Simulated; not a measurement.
# Te2Mo: how the settings move a single-point run

Question: which choices in the input matter for Te2Mo? The cell is built on a prototype (CdI2 type) and needn't be the phase found in nature.

Computed with an electronic-structure code (reference: DFT, HSE06, plane waves, PAW, unless a step's input says otherwise).

2 further runs of the same task are left out: 2 that didn't finish.

### Step 1. The system as given

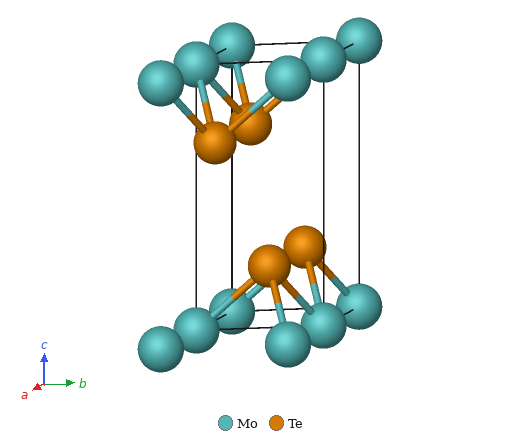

The starting structure, seen slightly off an axis (molybdenum teal, tellurium orange). 2×1×1 cells are drawn. Atoms on the faces are drawn again on the opposite ones.

As a file:

```
Mo Te
1.0
     3.51945    0.00000    0.00000
    -1.75973    3.04794    0.00000
     0.00000    0.00000    7.21445
Mo Te
1 2
Direct
  0.00000 0.00000 0.00000
  0.33333 0.66667 0.25342
  0.66667 0.33333 0.74658
```

### Step 2. Baseline

File input.yaml:

```yaml
crystal:
  lattice:
    - [3.5194545122, 0.0, 0.0]
    - [-1.7597272561, 3.047937015, 0.0]
    - [0.0, 0.0, 7.2144528865]
  atoms:
    - { symbol: Mo, position: [0.0, 0.0, 0.0] }
    - { symbol: Te, position: [0.3333333333, 0.6666666667, 0.253415608] }
    - { symbol: Te, position: [0.6666666667, 0.3333333333, 0.746584392] }
kpoints:
  mp_grid: { grid: [6, 6, 2] }
hamiltonian:
  xc: hse06
scf:
  occupations: { method: fermi_dirac, width: 0.02 }
  n_extra_bands: 4
output:
  forces: true
  stress: true
  eigenvalues: true
```

Launch:

```console
dft run input.yaml --threads 4 --pin off --max-ram 3686MiB --backend cpu --events-out ev --progress --plain --runs-dir out
```

Log, shortened:

```text
Warning: output.stress: scf.convergence.dr2_threshold = 1e-7 eV (the SCF's general default) is looser than the 3e-10 eV advised for a printed stress (1e-10 eV for each atom of the cell: 3). What an SCF threshold leaves in a stress goes as its square root, and in the free energy as the [...]
Warning: output.stress: scf.exx.energy_threshold = 1e-6 eV is looser than the 3e-8 eV advised for a stress under a hybrid functional (1e-8 eV for each atom of the cell: 3). Every SCF of the exchange loop can meet its threshold on dr2 while the loop round them stops early: no threshold on [...]
Warning: RAYON_NUM_THREADS=4 ignored (pool sized by the plan → 4); use --threads N
scf.n_extra_bands = 4 over 23 filled bands (N_el = 46.0): the run solves 27 bands
[...]
Pseudopotentials: kind: paw
Pseudopotential: Mo, paw, valence charge 14, recommended cutoff 420 eV (normal), Mo.paw
Pseudopotential: Te, paw, valence charge 16, recommended cutoff 420 eV (normal), Te.paw
Functional definition: HSE06
[...]
Crystal: 3 atoms, lattice volume = 77.390 Å³
Basis set: ecut = 420 eV, 1519 PW (Γ), exchange–correlation on 48×48×100 points (8 copies of the dense FFT grid, shifted against one another)
Bands: 27, of which v1, the nominal top of the filled ones, is band 23 counted from 1 (22 counted from 0)
Symmetry: 12 space group operations
Space group: P-3m1 (ITA 164), of the structure as read, at distance tolerance 4.3e-5 Å
k-points: 14 of 72
[...]
SCF iter   1: F=—  HF=-18916.211895 eV  |F-HF|=—  |Δ(HF+E_count)|=         —  Δρ=2.80e-3  dr2=5.88e-3  ethr=1.77e-3  ⟨swp⟩=5.4  Hψ=1470  notcnv=0
[...]
Frozen-core exchange: fock
[...]
SCF 2 stopped early in 9 iterations: F = -18926.912803 eV  dr2 = 2.25e-6
[...]
hybrid outer 1: dexx = +1.044e-2 eV, tail = 1.14e-4 eV
[...]
Frozen-core exchange: fock
[...]
SCF iter   6: F=-18926.912840 eV  HF=-18926.912840 eV  |F-HF|=7.64e-10  |Δ(HF+E_count)|=  9.39e-10  Δρ=6.60e-7  dr2=9.01e-10  ethr=7.76e-12  ⟨swp⟩=4.0  Hψ=1023  notcnv=0
[...]
hybrid outer 2: dexx = +1.119e-6 eV, tail = 1.54e-8 eV, Δε = 1.81e-3 eV (about 4.72e-5 eV left of the loop's levels), ΔF = 2.43e-3 eV/Å (tail 5.53e-4)
hybrid SCF converged: 2 outer / 15 inner (+7 warm-up), last move |dexx| = 1.12e-6 eV, tail = 1.54e-8 eV
Stability not checked: this state was not tested for a lower state beside it, because the functional holds exact exchange (a hybrid, or Hartree-Fock), whose exchange loop this test does not read (fock_operator; see scf.lower_state_search)
Free energy (F): -18926.912840 eV
Frozen-core exchange: fock
[...]
E sigma→0 (E₀):  -18926.912831 eV
Entropy (-TS):   -0.000018 eV (-0.006 meV/atom)
Fermi energy:    12.467337 eV
[...]
--- Forces (eV/Å), atoms counted from 1 ---
  atom   1  Mo     0.00000000     0.00000000     0.00000000
  atom   2  Te    -0.00000000    -0.00000000    -0.23979968
  atom   3  Te     0.00000000     0.00000000     0.23979968
[...]
--- Stress (GPa, compression-positive) ---
       -2.285841       0.000000      -0.000000
        0.000000      -2.285841      -0.000000
       -0.000000       0.000000      -0.659721
  P = ⅓ Tr σ = -1.7438 GPa (-17.438 kbar)
--- Band table (eV; the first three rows and the last of 14) ---
  k-point 0: bands = ["-53.2452", "-27.6543", "-27.6543", "-27.6434", "-27.6434", "-27.5653", "-27.5653", "-27.5588", "-27.5588", "-27.5346", "-27.5317", "-25.9486", "-25.8489", "-25.8489", "-2.6206", "-1.3324", "5.2672", "9.3089", "9.3089", "10.4710", "10.5517", "11.2195", "11.2195", [...]
[...]
```

Run time: 7.2 s. Hardware: 4 threads of AMD EPYC 9R45 (Zen 5), shared host; peak memory 1.5 GiB.

### Step 3. Changing settings: mp_grid.grid [6, 6, 4], xc pbe, accuracy low

Changes to input.yaml since step 2:

```diff
@@ -10,5 +10,5 @@
 kpoints:
-  mp_grid: { grid: [6, 6, 2] }
+  mp_grid: { grid: [6, 6, 4] }
 hamiltonian:
-  xc: hse06
+  xc: pbe
 scf:
@@ -20 +20,2 @@
   eigenvalues: true
+accuracy: low
```

Launch:

```console
dft run input.yaml --threads 4 --pin off --max-ram 3686MiB --backend cpu --events-out ev --progress --plain --runs-dir out
```

Log, shortened:

```text
Warning: RAYON_NUM_THREADS=4 ignored (pool sized by the plan → 4); use --threads N
scf.n_extra_bands = 4 over 23 filled bands (N_el = 46.0): the run solves 27 bands
[...]
[... 3 set-up lines as earlier in the session ...]
Functional definition: PBE
[...]
Crystal: 3 atoms, lattice volume = 77.390 Å³
Basis set: ecut = 420 eV, 1519 PW (Γ), exchange–correlation on 48×48×100 points (8 copies of the dense FFT grid, shifted against one another)
Bands: 27, of which v1, the nominal top of the filled ones, is band 23 counted from 1 (22 counted from 0)
[... 2 set-up lines as earlier in the session ...]
k-points: 24 of 144
[...]
SCF iter   1: F=—  HF=-18916.200283 eV  |F-HF|=—  |Δ(HF+E_count)|=         —  Δρ=2.72e-3  dr2=6.55e-3  ethr=1.77e-3  ⟨swp⟩=6.6  Hψ=2850  notcnv=0
[...]
SCF iter   6: F=-18916.200740 eV  HF=-18916.200740 eV  |F-HF|=6.43e-8  |Δ(HF+E_count)|=   8.31e-8  Δρ=6.82e-6  dr2=8.19e-8  ethr=2.17e-10  ⟨swp⟩=6.9  Hψ=2776  notcnv=0
[...]
SCF converged after 6 iterations
Free energy (F): -18916.200740 eV
[...]
E sigma→0 (E₀):  -18916.199309 eV
Entropy (-TS):   -0.002864 eV (-0.955 meV/atom)
Fermi energy:    12.580546 eV
[...]
--- Forces (eV/Å), atoms counted from 1 ---
  atom   1  Mo     0.00000000    -0.00000000     0.00000000
  atom   2  Te     0.00000000    -0.00000000     0.24244874
  atom   3  Te    -0.00000000     0.00000000    -0.24244874
[...]
--- Stress (GPa, compression-positive) ---
        1.205973       0.000000      -0.000000
        0.000000       1.205973      -0.000000
       -0.000000       0.000000       3.284774
  P = ⅓ Tr σ = 1.8989 GPa (18.989 kbar)
--- Band table (eV; the first three rows and the last of 24) ---
[... band rows left out ...]
[...]
```

It took 0.31 s on 4 threads of AMD EPYC 9R45 (Zen 5), shared host; peak memory 0.46 GiB.

A change of functional puts the total energy on another scale; the pressure goes from -1.7 to 1.9 GPa. The k-point mesh and accuracy level changed too. Cost: 6 SCF cycles against 22, 0.31 s against 7.2 s.

### Step 4. Variant: exchange pbe, correlation pbe, coeff 1.0, omega 0.3

Changes to input.yaml since step 2:

```diff
@@ -12,3 +12,3 @@
 hamiltonian:
-  xc: hse06
+  xc: { exchange: pbe, correlation: pbe, exx: { coeff: 1.0, omega: 0.3 } }
 scf:
```

Launch:

```console
dft run input.yaml --threads 4 --pin off --max-ram 3686MiB --backend cpu --events-out ev --progress --plain --runs-dir out
```

Log, shortened:

```text
Warning: output.stress: scf.convergence.dr2_threshold = 1e-7 eV (the SCF's general default) is looser than the 3e-10 eV advised for a printed stress (1e-10 eV for each atom of the cell: 3). What an SCF threshold leaves in a stress goes as its square root, and in the free energy as the [...]
Warning: output.stress: scf.exx.energy_threshold = 1e-6 eV is looser than the 3e-8 eV advised for a stress under a hybrid functional (1e-8 eV for each atom of the cell: 3). Every SCF of the exchange loop can meet its threshold on dr2 while the loop round them stops early: no threshold on [...]
Warning: RAYON_NUM_THREADS=4 ignored (pool sized by the plan → 4); use --threads N
scf.n_extra_bands = 4 over 23 filled bands (N_el = 46.0): the run solves 27 bands
[...]
[... 3 set-up lines as earlier in the session ...]
Functional definition: unnamed
[...]
Crystal: 3 atoms, lattice volume = 77.390 Å³
Basis set: ecut = 420 eV, 1519 PW (Γ), exchange–correlation on 48×48×100 points (8 copies of the dense FFT grid, shifted against one another)
[...]
Frozen-core exchange: fock
[...]
SCF iter   7: F=-18959.833628 eV  HF=-18959.833628 eV  |F-HF|=6.18e-11  |Δ(HF+E_count)|=   1.24e-9  Δρ=4.15e-7  dr2=1.55e-10  ethr=1.74e-12  ⟨swp⟩=4.0  Hψ=925  notcnv=0
[...]
hybrid outer 4: dexx = +8.211e-7 eV, tail = 8.44e-8 eV, Δε = 1.35e-3 eV (about 3.01e-4 eV left of the loop's levels), ΔF = 3.81e-4 eV/Å (tail 5.83e-4)
hybrid SCF converged: 4 outer / 36 inner (+8 warm-up), last move |dexx| = 8.21e-7 eV, tail = 8.44e-8 eV
Stability not checked: this state was not tested for a lower state beside it, because the functional holds exact exchange (a hybrid, or Hartree-Fock), whose exchange loop this test does not read (fock_operator; see scf.lower_state_search)
Free energy (F): -18959.833628 eV
Frozen-core exchange: fock
[...]
E sigma→0 (E₀):  -18959.833628 eV
Entropy (-TS):   -0.000000 eV (-0.000 meV/atom)
Fermi energy:    12.056728 eV
[...]
--- Forces (eV/Å), atoms counted from 1 ---
  atom   1  Mo     0.00000000     0.00000000     0.00000000
  atom   2  Te    -0.00000000    -0.00000000    -1.31217848
  atom   3  Te     0.00000000     0.00000000     1.31217848
[...]
--- Stress (GPa, compression-positive) ---
       -8.833390       0.000000      -0.000000
        0.000000      -8.833390      -0.000000
       -0.000000       0.000000      -8.879762
  P = ⅓ Tr σ = -8.8488 GPa (-88.488 kbar)
--- Band table (eV; the first three rows and the last of 14) ---
[... band rows left out ...]
[...]
```

Wall time 10 s (4 threads of AMD EPYC 9R45 (Zen 5), shared host); peak memory 1.5 GiB.

A change of functional puts the total energy on another scale; the pressure goes from -1.7 to -8.8 GPa and the largest force goes from 0.24 to 1.31 eV/Å. At this fixed cell a lower pressure means that this functional prefers a smaller volume than the reference.

### Step 5. Changed: exchange pbe, correlation pbe, coeff 0.3, omega 0.5

Changes to input.yaml since step 2:

```diff
@@ -12,3 +12,3 @@
 hamiltonian:
-  xc: hse06
+  xc: { exchange: pbe, correlation: pbe, exx: { coeff: 0.3, omega: 0.5 } }
 scf:
```

Launch:

```console
dft run input.yaml --threads 4 --pin off --max-ram 3686MiB --backend cpu --events-out ev --progress --plain --runs-dir out
```

Log, shortened:

```text
Warning: output.stress: scf.convergence.dr2_threshold = 1e-7 eV (the SCF's general default) is looser than the 3e-10 eV advised for a printed stress (1e-10 eV for each atom of the cell: 3). What an SCF threshold leaves in a stress goes as its square root, and in the free energy as the [...]
Warning: output.stress: scf.exx.energy_threshold = 1e-6 eV is looser than the 3e-8 eV advised for a stress under a hybrid functional (1e-8 eV for each atom of the cell: 3). Every SCF of the exchange loop can meet its threshold on dr2 while the loop round them stops early: no threshold on [...]
Warning: RAYON_NUM_THREADS=4 ignored (pool sized by the plan → 4); use --threads N
scf.n_extra_bands = 4 over 23 filled bands (N_el = 46.0): the run solves 27 bands
[...]
[... 4 set-up lines as earlier in the session ...]
[...]
Crystal: 3 atoms, lattice volume = 77.390 Å³
Basis set: ecut = 420 eV, 1519 PW (Γ), exchange–correlation on 48×48×100 points (8 copies of the dense FFT grid, shifted against one another)
[...]
Frozen-core exchange: fock
[...]
SCF iter   6: F=-18929.033107 eV  HF=-18929.033107 eV  |F-HF|=1.49e-10  |Δ(HF+E_count)|=  1.60e-10  Δρ=4.25e-7  dr2=2.00e-10  ethr=3.83e-12  ⟨swp⟩=3.1  Hψ=866  notcnv=0
[...]
hybrid outer 2: dexx = +5.171e-7 eV, tail = 1.32e-8 eV, Δε = 2.96e-3 eV (about 7.01e-5 eV left of the loop's levels), ΔF = 2.64e-3 eV/Å (tail 5.34e-4)
hybrid SCF converged: 2 outer / 15 inner (+8 warm-up), last move |dexx| = 5.17e-7 eV, tail = 1.32e-8 eV
Stability not checked: this state was not tested for a lower state beside it, because the functional holds exact exchange (a hybrid, or Hartree-Fock), whose exchange loop this test does not read (fock_operator; see scf.lower_state_search)
Free energy (F): -18929.033107 eV
Frozen-core exchange: fock
[...]
E sigma→0 (E₀):  -18929.033081 eV
Entropy (-TS):   -0.000052 eV (-0.017 meV/atom)
Fermi energy:    12.440987 eV
[...]
--- Forces (eV/Å), atoms counted from 1 ---
  atom   1  Mo     0.00000000    -0.00000000     0.00000000
  atom   2  Te    -0.00000000    -0.00000000    -0.14158785
  atom   3  Te     0.00000000     0.00000000     0.14158785
[...]
--- Stress (GPa, compression-positive) ---
       -1.463857       0.000000      -0.000000
        0.000000      -1.463857      -0.000000
       -0.000000       0.000000       0.113693
  P = ⅓ Tr σ = -0.9380 GPa (-9.380 kbar)
--- Band table (eV; the first three rows and the last of 14) ---
[... band rows left out ...]
[...]
```

It took 7.2 s on 4 threads of AMD EPYC 9R45 (Zen 5), shared host; peak memory 1.5 GiB.

A change of functional puts the total energy on another scale; the pressure goes from -1.7 to -0.9 GPa and the largest force goes from 0.24 to 0.14 eV/Å. At this fixed cell a higher pressure means that this functional prefers a larger volume than the reference.

(Part 1 of 2 ends here.)
